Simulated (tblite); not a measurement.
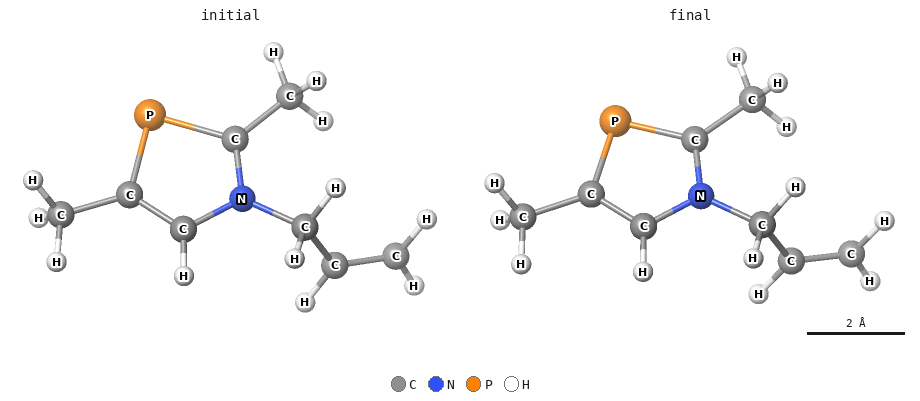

The structure of C8H12NP before (left) and after (right) a relaxation, at one scale.

The picture is a ball-and-stick view, seen at a tilt.

These are results of tblite 0.8.0, GFN2-xTB geometry optimisation, gas phase, not measurements. 

Question: Describe what moved and what it gained.

Answer: After 56 geometry steps the energy has fallen by 58.2 kJ/mol. The atom that moves furthest after the best rigid fit is an H atom (0.24 Å). Largest moves by element: H 0.24 Å, P 0.17 Å, C 0.12 Å, N 0.08 Å. Near-neighbour distances that change, for instance: C–P 1.864 → 1.727 Å, C–P 1.869 → 1.773 Å, C–N 1.479 → 1.444 Å, C–N 1.396 → 1.361 Å. Among the angles between lasting bonds that change: C–C–P 119.3° → 124.7°, P–C–C 120.4° → 125.8°, C–P–C 84.0° → 88.9°. Cost: 0.49 s on 1 thread of Arm Neoverse V1, with other jobs on the host.
